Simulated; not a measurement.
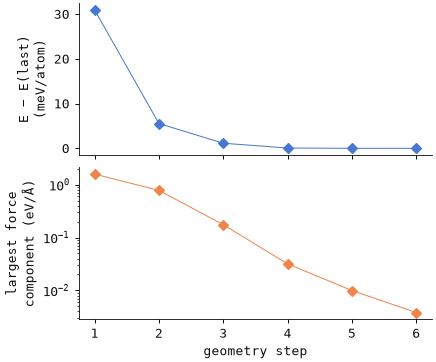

History of a geometry optimisation. Only the atoms move.

AlH9C3 (13 atoms in the cell); DFT PBE, scalar-relativistic, plane waves, PAW; cutoff 420 eV, 1×1×1 k-mesh, Gaussian smearing of 0.005 eV.

How did the optimisation end?

Answer. The optimisation met its thresholds at geometry 6, counting the start as the first. The energy fell by about 31 meV/atom from the first step to the last. The largest force component goes from about 1.6 eV/Å at the start to 4 × 10⁻³ eV/Å at the end.

Timing: the PBE relaxation behind this (13 atoms in its input) took 65 s of wall time on one thread (processor not recorded). The program was a development build.
